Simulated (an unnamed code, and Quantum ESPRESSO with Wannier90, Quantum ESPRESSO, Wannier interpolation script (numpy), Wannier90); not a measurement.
# 1 ML Cr on Nb(001), 1 substrate layers in the unnamed code and in Quantum ESPRESSO with Wannier90

The same cell of 1 ML Cr on Nb(001), 1 substrate layers goes through two programs. Which numbers are robust?

Main program and level: unnamed code, and Quantum ESPRESSO with Wannier90; PBE, plane waves, spinors with spin–orbit coupling; Wannier interpolation.

### Step 1. Starting point

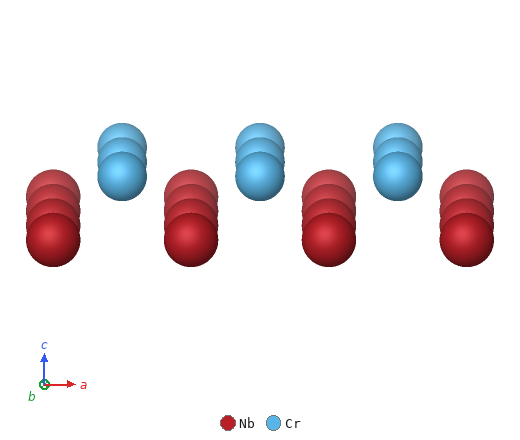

Start, viewed nearly edge on; niobium red, chromium blue. 3×3×1 cells are drawn. Some periodic images of atoms are drawn too.

The cell holds 2 atoms: 1 Nb and 1 Cr. Its edges and angles: a = 3.328 Å, b = 3.328 Å, c = 15.366 Å, α = 90.0°, β = 90.0°, γ = 90.0°. pseudomorphic film on a typed substrate lattice, hard-sphere layer spacings, unrelaxed, 14 A of vacuum. Vacuum lies along c.

 

### Step 2. SCF on spinors, the unnamed code

Anomalous and spin Hall currents need spin–orbit coupling here, so the states are spinors from the start. The run fixes the density and the energy scale for the windows of the Wannier step. With the coupling on, the direction of the moments lowers the symmetry and decides which components may be finite. A path through the zone is solved too, as a test for the model.

Starting order: parallel moments, majority spin along (0.00, 0.00, 1.00).

File input.yaml:

```yaml
crystal:
  lattice:
    - [3.3279, 0.0, 0.0]
    - [0.0, 3.3279, 0.0]
    - [0.0, 0.0, 15.366202]
  atoms:
    - { symbol: Nb, position: [0.0, 0.0, 0.455545] }
    - { symbol: Cr, position: [0.5, 0.5, 0.544455], spin: 2.5, spin_axis: [0.0, 0.0, 1.0] }
kpoints:
  mp_grid: { grid: [6, 6, 1] }
  band_path:
    path: [[0.0, 0.0, 0.0], [0.0, 0.5, 0.0], [0.5, 0.5, 0.0], [0.0, 0.0, 0.0]]
    npoints: 15
scf:
  occupations: { method: fermi_dirac, width: 0.05 }
  n_extra_bands: 27
  max_iter: 120
hamiltonian:
  xc: pbe
  pseudopotentials: { kind: nc_fr }
magnetization:
  noncollinear: true
  spin_orbit: true
basis:
  ecutwfc: 1020.0
output:
  write_bands: true
  eigenvalues: true
checkpoint:
  write: ck
```

Launch:

```console
$ dft run input.yaml --threads 2 --pin off --max-ram 6144MiB --backend cpu --events-out ev --progress --plain --runs-dir out
```

Numbers of over 12 decimals in the logs are rounded to 6 here.

The program printed:

```text
Warning: basis.ecutwfc = 1020 eV is below the records' recommended 1278.935154 eV, and the density's cutoff is lower with it unless basis.ecutrho_ratio is high enough to keep the records' density cutoff: compare with a run at a higher cutoff
scf.n_extra_bands = 27 over 27 filled bands (N_el = 27.0): the run solves 54 bands
Engine: dft, aarch64-unknown-linux-gnu
Pseudopotentials: kind: nc_fr
[...]
k-point 0: bands = [... 23 lower, -0.5900, -0.5538, -0.1718, -0.0445, 0.9348, 0.9843, 1.0729, 1.0804, ... 23 higher]
  k-point 1: bands = [... 23 lower, -0.7901, -0.6103, -0.2423, 0.3383, 0.6232, 0.8786, 0.9330, 1.1371, ... 23 higher]
  k-point 2: bands = [... 23 lower, -0.8515, -0.6305, -0.4235, 0.1348, 0.4743, 0.8454, 1.3703, 1.5421, ... 23 higher]
  k-point 9: bands = [... 23 lower, -0.4320, 0.1300, 0.3385, 0.4580, 0.4634, 1.6031, 1.6718, 2.1094, ... 23 higher]
[key lines of the parts left out:]
SCF converged after 16 iterations
Magnetization: |M| = 1.1926 μB,  M = (-0.0000, -0.0000, +1.1926) μB
Free energy (F): -4112.726530 eV
Fermi energy:    0.363451 eV
```

It took 2.2 min on 2 threads of Arm Neoverse V2, shared host; peak memory 1.9 GiB.

Numbers from this step:

* Fermi energy: 0.3635 eV
* magnetization: 1.193 μB

The run ends ferrimagnetic, in the typed pattern.

The cutoff lies under the one recommended for these potentials, to save time; total energies need not be converged at it.

### Step 3. Overlaps and projections

The dense sums are done on a tight-binding model made from this coarse mesh. The frozen window covers the Fermi energy, where the model has to be best; the outer window reaches high to give the trial orbitals states to project on.

Trial orbitals: Nb 5s, Nb 5p, Nb 4d, Cr 4s, Cr 4p and Cr 3d (36 spinor functions). The windows are counted from the Fermi energy of the run before: outer to 38.0 eV above it, frozen to 3.0 eV.

input.yaml, the sections that differ from step 2:

```yaml
kpoints:
  mp_grid: { grid: [6, 6, 1] }
checkpoint:
  read: ck
  post_process_only: true
output:
  wannier:
    kmesh: [4, 4, 1]
    projections:
      - { species: Nb, l: s, shell: 5 }
      - { species: Nb, l: p, shell: 5 }
      - { species: Nb, l: d, shell: 4 }
      - { species: Cr, l: s, shell: 4 }
      - { species: Cr, l: p, shell: 4 }
      - { species: Cr, l: d, shell: 3 }
    seedname: w
    disentanglement:
      window: [-4.45, 38.36]
      frozen_window: [-4.45, 3.36]
      conv_tol: 1.0e-07
      mix: 1.0
    minimise: true
    conv_tol: 1.0e-05
    max_iter: 1500
    write_tb: true
    ahc: { kmesh: [16, 16, 1], sigma_tolerance_s_per_cm: 10.0 }
# crystal, scf, hamiltonian, magnetization, basis: as in step 2
```

The program printed:

```text
[...]
Nb: the file doesn't list 5p, so it is added from the neutral free atom
Cr: the file doesn't list 4p, so it is added from the neutral free atom
[...]
Crystal: 2 atoms, lattice volume = 170.179 Å³
Basis set: ecut = 1020 eV, 12657 PW (Γ)
Bands: 54, of which v1, the nominal top of the filled ones, is band 27 counted from 1 (26 counted from 0)
Symmetry: 4 space group operations + 4 with time reversal
[...]
WARN: <dir> 214 periodic images of 206 elements of H(R) lie 4.88e-4 to 1.95e-3 Å beyond their element's nearest image, near the 9.77e-4 Å window within which an element is shared among its images; whether they share it moves the interpolated H(k) by 2.0e-2 eV (Frobenius norm, root mean square over the Brillouin zone); at the model's own mesh points H(k) does not change
[key lines of the parts left out:]
Magnetization: |M| = 1.1926 μB,  M = (-0.0000, -0.0000, +1.1926) μB
Free energy (F): -4112.726530 eV
Fermi energy:    0.363451 eV
```

Elapsed: 9.8 min, on 2 threads; peak memory 3.4 GiB.

Numbers from this step:

| Quantity | Value |
| --- | --- |
| gauge-invariant spread | 33.80 Å² |
| total spread | 40.03 Å² |
| line searches of the spread | 78 |
| subspace iterations | 1928 |
| mean miss of frozen states between mesh points | 0.01329 eV |

The run warns that some states missed the solver's threshold; the test on the path below shows whether that reached the model.

### Step 4. Berry-phase sums

The Berry curvature peaks sharply where spin–orbit coupling splits states near the Fermi energy, so the sum is repeated on finer meshes, and a temperature smooths the occupation step.

A script picks the subspace from the projections, lowers the spread by a short descent, and takes spin and orbital operators from the orthonormalised projections. Pairs of states closer than 0.02 eV are damped in the spin and orbital sums (the key broadening serves the optics alone). Meshes are rounded to multiples of the Wannier mesh, and the results are averaged over the point group, which imposes its zeros and equalities. The tops of the windows are set anew from the energies on the Wannier mesh. The cell holds 15.4 Å along the normal, vacuum included. Logs give S/cm of that cell; tables and results give the sheet's conductance, and components with a current or field along the normal have no meaning. The axis is that of the majority spin, which the programs print as a positive magnetization.

File berry.in:

```
seed = w
model = projections
fermi_energy = 0.36345
temperature = 300
threads = 2
electrons = 11
moments = -0.000 0.000 -1.040  -0.000 0.000 2.629
meshes = 48 48 1  104 104 1  156 156 1
reduce_mesh = true
outer_window = -4.45 38.01
frozen_window = -4.45 3.36
subspace_iterations = 15
spread_steps = 150
start = atomic
broadening = 0.1
plane = -0.5 -0.5 -0.0  1 0 0  0 1 0
plane_points = 61
node_window = 0.2
node_mesh = 14
tight_binding_limit = true
bands_file = bands.tsv
path = 0 0 0  0 0.5 0  0.5 0.5 0  0 0 0
check_window = 1.5
```

Launch:

```console
$ python berry.py berry.in
```

The program printed:

```text
Wannier interpolation of Berry-phase quantities

 bands 230, functions 36, k-points 16 (4 4 1), neighbours 6
 states in the outer window: 190 to 213; frozen: 20 to 23
 subspace: Omega_I = 35.0233 A^2 after 15 iterations; least singular value of the projections 7.94e-02; spread descent 41 steps; share on the trial orbitals 0.9461
 total spread 48.7849 A^2
   n      centre (A)                     spread (A^2)
   1    0.0000    0.0000    7.7556     1.3684
   2    0.0000    0.0000    7.7908     1.3526
   3    0.0000    0.0000    5.5376     1.7940
   4    0.0000    0.0000    5.5954     1.8200
   5    0.0000    0.0000    6.3886     2.0836
   6    0.0000    0.0000    6.3752     2.0655
[...]
sums are averaged over 8 operations of the point group (4 with time reversal)
 Fermi level of the model for 11 electrons at 300 K: 0.3407 eV (-23 meV from the typed one)

 bands on the path within 1.5 eV of the Fermi level: miss against the run's own, r.m.s. 23.9 meV, largest 125 meV (935 levels)
 model ready after 8 s

 anomalous Hall conductivity at the Fermi level (S/cm)
   mesh            T = 0: yz          zx          xy    |  T: yz          zx          xy       seconds   points summed
   48   48    1          0.0         0.0       -78.3  |         0.0         0.0      -382.2       2.9      2304
  104  104    1          0.0         0.0      -106.1  |         0.0         0.0      -349.7       2.0      1680
  156  156    1          0.0         0.0      -111.6  |         0.0         0.0      -239.0       4.3      3360
 mesh 48 48 1: spin Hall z:xy x:yz y:zx     104.3      -2.8      10.2; orbital     568.8      76.0     287.9; Nernst   0.000   0.000   1.985
 mesh 104 104 1: spin Hall z:xy x:yz y:zx      83.4      -2.8      10.2; orbital     564.2      76.0     282.2; Nernst   0.000   0.000   0.873
 mesh 156 156 1: spin Hall z:xy x:yz y:zx      65.2      -2.8       9.8; orbital     556.8      76.0     276.7; Nernst   0.000   0.000   0.551
 without the off-diagonal position elements, mesh 104 104 1, at T:         0.0         0.0      -349.5
 largest part removed by the averaging on the shifted mesh 48 48 1 (noise of model and mesh): ahc 0, shc 3, ohc 26

 at the Fermi level, T = 300 K: states below 11.000, density of states 3.024 /eV a cell
 anomalous Nernst conductivity yz zx xy (A/(m K)):     0.000     0.000     0.551
 plasma energies xx yy zz (eV):    2.295    2.295    0.000
 spin moment of the model (muB):    0.000    0.000    1.175
 orbital moment about the atoms (muB):   0.0000   0.0000   0.0291
 spin Hall conductivity ((hbar/e) S/cm); rows current, columns field
   x         0.0        0.0        0.0
             0.0        0.0       -2.8
             0.0       -9.8        0.0
   y         0.0        0.0        2.8
             0.0        0.0        0.0
             9.8        0.0        0.0
   z         0.0       65.2        0.0
           -65.2        0.0        0.0
             0.0        0.0        0.0
 orbital (atom-centred) Hall conductivity ((hbar/e) S/cm); rows current, columns field
   x         0.0        0.0        0.0
             0.0        0.0       76.0
             0.0     -276.7        0.0
   y         0.0        0.0      -76.0
             0.0        0.0        0.0
           276.7        0.0        0.0
   z         0.0      556.8        0.0
          -556.8        0.0        0.0
             0.0        0.0        0.0
 Berry curvature dipole D_ab:   0.0000   0.0003   0.0000  -0.0003   0.0000   0.0000   0.0000   0.0000   0.0000

[...]
curvature map on 61 x 61 points: largest |Omega| x y z (A^2)        2.6        2.6      689.2

 touching points of neighbouring bands within 0.2 eV: 0 found (0 s; the search isn't exhaustive)
    k (fractional)              lower band  E-EF (eV)  Chern number

 done after 21 s
```

Elapsed: 22 s, on 2 threads; peak memory 0.42 GiB; 33 s of CPU time.

Counting electrons on the dense mesh moves the Fermi energy by -23 meV from the typed one; the mesh and smearing of the self-consistent run and the miss of the model all enter. All sums of the script use the moved value.

The model follows the run's bands within 1.5 eV of the Fermi energy to 24 meV r.m.s. and 125 meV at worst, inside the 50 and 400 meV that were set as limits.

On the meshes from coarse to fine the Hall conductance at 300 K reads -1.516, -1.387 and -0.948 e²/h. The last step changes it by about 46 %, so the sum is not converged.

On the meshes from coarse to fine the spin Hall component z:xy at 300 K reads 0.414, 0.331 and 0.259 (hbar/e) e²/h. The last step changes it by about 28 %, so the sum is not converged.

T = 300 K, mesh [156, 156, 1]. The anomalous Hall conductivity, xy by shift of the Fermi energy, zero at the neutral filling:

```tsv
shift of the Fermi energy (eV)	anomalous Hall conductivity, xy (e²/h)
-1.50	-0.087
-1.25	0.051
-1.00	-0.272
-0.75	0.555
-0.50	0.036
-0.25	-0.033
0.00	-0.948
0.25	0.537
0.50	0.125
0.75	0.094
1.00	0.808
1.25	1.05
1.50	0.03
```

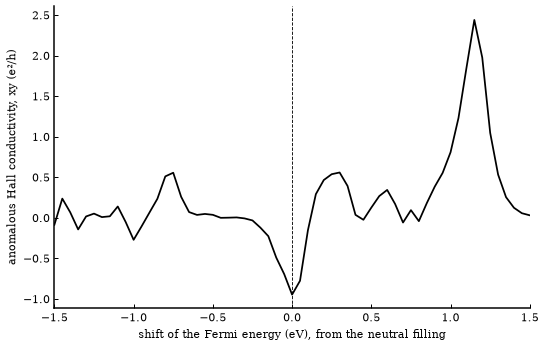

Anomalous Hall conductivity, xy against shift of the Fermi energy.

T = 300 K, mesh [156, 156, 1]. Table of spin Hall conductivity, z:xy by shift of the Fermi energy, zero at the neutral filling:

```tsv
shift of the Fermi energy (eV)	spin Hall conductivity, z:xy ((hbar/e) e²/h)
-1.4	0.187
-1.2	-0.455
-1.0	0.017
-0.8	-0.188
-0.6	0.0320
-0.4	0.041
-0.2	0.057
0.0	0.259
0.2	0.215
0.4	0.183
0.6	0.700
0.8	0.712
1.0	-0.141
1.2	-0.586
1.4	0.116
```

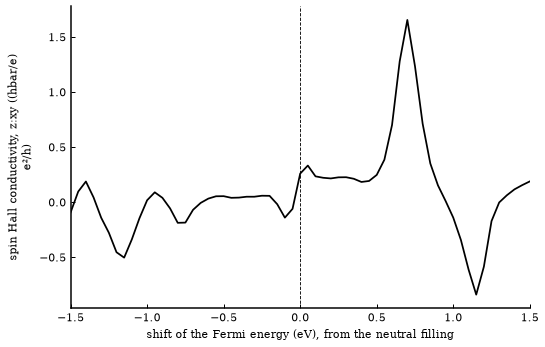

Spin Hall conductivity, z:xy against shift of the Fermi energy.

### Step 5. Self-consistent run, Quantum ESPRESSO

The second program starts from the same cell and the same pattern of moments (typed as fractions of the valence charge, somewhat larger).

Starting order: parallel moments, majority spin along (0.00, 0.00, 1.00).

File scf.in:

```
&control
  calculation = 'scf', prefix = 'w', outdir = './tmp', pseudo_dir = './pseudo'
/
&system
  ibrav = 0, nat = 2, ntyp = 2
  ecutwfc = 80
  occupations = 'smearing', smearing = 'fd', degauss = 0.003675
  nbnd = 55
  noncolin = .true., lspinorb = .true.
  starting_magnetization(2) = 0.268, angle1(2) = 0.0000, angle2(2) = 0.0000
/
&electrons
  conv_thr = 1e-09, mixing_beta = 0.4, mixing_mode = 'plain', electron_maxstep = 100
/
CELL_PARAMETERS angstrom
 3.32790000 0.00000000 0.00000000
 0.00000000 3.32790000 0.00000000
 0.00000000 0.00000000 15.36620200
ATOMIC_SPECIES
 Nb 1.0 Nb.upf
 Cr 1.0 Cr.upf
ATOMIC_POSITIONS crystal
 Nb 0.00000000 0.00000000 0.45554500
 Cr 0.50000000 0.50000000 0.54445500
K_POINTS automatic
 6 6 1 0 0 0
```

Launch:

```console
$ OMP_NUM_THREADS=1 mpirun -n 2 pw.x -nk 2 -in scf.in > scf.out
```

The program printed:

```text
[excerpt: banner, timings and solver notes left out]
Program PWSCF v.7.5 starts
     bravais-lattice index     =            0
     lattice parameter (alat)  =       6.2888  a.u.
     unit-cell volume          =    1148.4277 (a.u.)^3
     number of atoms/cell      =            2
     number of atomic types    =            2
     number of electrons       =        27.00
     number of Kohn-Sham states=           55
[...]
Called by *egterg:
     Called by h_psi:
     General routines
     Parallel routines
=------------------------------------------------------------------------------=
   JOB DONE.
=------------------------------------------------------------------------------=
=------------------------------------------------------------------------------=
   JOB DONE.
=------------------------------------------------------------------------------=
[key lines of the parts left out:]
total magnetization       =     0.00    -0.00     1.19 Bohr mag/cell
!    total energy              =    -302.28242367 Ry
the Fermi energy is     0.3639 ev
convergence has been achieved in  18 iterations
```

Read from the output:

```yaml
fermi_energy: 0.3639 eV
magnetization: 0, 0, 1.19 μB
absolute_magnetization: 5.09 μB
```

The run ends ferrimagnetic, in the typed pattern.

### Step 6. Non-self-consistent run

This interface needs every point of a uniform mesh, without symmetry, and many empty states for the outer window.

File nscf.in:

```
&control
  calculation = 'nscf', prefix = 'w', outdir = './tmp', pseudo_dir = './pseudo', verbosity = 'low'
/
&system
  ibrav = 0, nat = 2, ntyp = 2
  ecutwfc = 80
  occupations = 'smearing', smearing = 'fd', degauss = 0.003675
  nbnd = 176
  noncolin = .true., lspinorb = .true.
  starting_magnetization(2) = 0.268, angle1(2) = 0.0000, angle2(2) = 0.0000
  nosym = .true., noinv = .true.
/
&electrons
  conv_thr = 1e-09, mixing_beta = 0.4, mixing_mode = 'plain', electron_maxstep = 100, diago_full_acc = .true.
/
CELL_PARAMETERS angstrom
 3.32790000 0.00000000 0.00000000
 0.00000000 3.32790000 0.00000000
 0.00000000 0.00000000 15.36620200
ATOMIC_SPECIES
 Nb 1.0 Nb.upf
 Cr 1.0 Cr.upf
ATOMIC_POSITIONS crystal
 Nb 0.00000000 0.00000000 0.45554500
 Cr 0.50000000 0.50000000 0.54445500
K_POINTS crystal
16
 0.0000000000 0.0000000000 0.0000000000 0.06250000
 0.0000000000 0.2500000000 0.0000000000 0.06250000
 0.0000000000 0.5000000000 0.0000000000 0.06250000
 ... (the rest of the uniform mesh)
```

Launch:

```console
$ OMP_NUM_THREADS=1 mpirun -n 2 pw.x -nk 2 -in nscf.in > nscf.out
```

The program printed:

```text
[excerpt: banner, timings and solver notes left out]
[banner, memory and clock lines left out]
     bravais-lattice index     =            0
     lattice parameter (alat)  =       6.2888  a.u.
     unit-cell volume          =    1148.4277 (a.u.)^3
     number of atoms/cell      =            2
     number of atomic types    =            2
     number of electrons       =        27.00
     number of Kohn-Sham states=          176
     kinetic-energy cutoff     =      80.0000  Ry
     charge density cutoff     =     320.0000  Ry
[...]
26.3941  26.5405  26.7182  26.8002  26.9564  27.0311  27.1574  27.1936
    27.2588  27.3530  27.8459  28.2028  28.4285  28.4694  28.4890  28.5865
    28.6365  28.7474  29.3573  29.4189  29.4409  29.5430  29.7249  29.8307
    30.2735  30.3348  30.7044  30.8281  30.9294  31.1468  31.5232  31.5331
    31.5385  31.6302  31.7785  31.7949  31.8724  31.9772  32.1552  32.5606
     the Fermi energy is     0.3335 ev
     (compare with:     0.3639 eV, computed in scf)
     XML data file, pseudopotentials, collected wavefunctions
```

### Step 7. The interface to Wannier90

Overlaps between neighbouring points give spreads and the position operator; the spin matrices serve the spin current.

File pw2wan.in:

```
&inputpp
  outdir = './tmp', prefix = 'w', seedname = 'w'
  write_mmn = .true., write_amn = .true., write_spn = .true., spn_formatted = .true.
/
```

Launch:

```console
$ OMP_NUM_THREADS=1 mpirun -n 2 pw2wannier90.x -in pw2wan.in > pw2wannier90.out
```

The program printed:

```text
[excerpt: banner, timings and solver notes left out]
[banner, memory and clock lines left out]
     Reading nscf_save data
     ./tmp/w.save/
     IMPORTANT: XC functional enforced from input :
     Exchange-correlation= PBE
                           (   1   4   3   4   0   0   0)
     Any further DFT definition will be discarded
     Please, verify this is what you really want
     Reading collected, re-writing distributed wavefunctions
      Spin CASE ( non-collinear )
  Wannier mode is: standalone
  -----------------
  *** Reading nnkp
  -----------------
[...]
0.000000    0.000000    2.103404  1  1  1    1.000000
[... cut ...]
  *** Compute  A projections
  Number of local k points =       16
  AMN calculated
  ---------------
  *** Compute  M
  ---------------
  Number of local k points =       16
  MMN calculated
  ------------------
  *** Compute  Spin
  ------------------
  Number of local k points =       16
  SPIN calculated
  *** Orbital terms are not computed
  *** SHC terms are not computed
  ----------------
  *** Write bands
  ----------------
  *** Plot info is not printed
  *** Parity info is not printed
  ------------
  *** Stop pp
  ------------
     Internal routines:
     Internal routines:
```

(Continued in part 2 of 2.)

[Logs and program files are shortened in this print: banners, set-up blocks, solver, clock and traceback lines can be left out without a mark of their own.]

[Logs are printed without paths, hosts, clocks, repeated set-up lines and the standing remarks that a program may print on its own settings, such as how far it seeks lower states.]

[Hosts, paths, dates, database ids (printed as entryN), source tags and the programs' standing remarks are cut or masked in the printed files.]

[Where a cell is said to come from a database of computed structures, the database is the Materials Project.]

[Lattice constants of own cells that a recipe calls measured were typed without a cited source.]
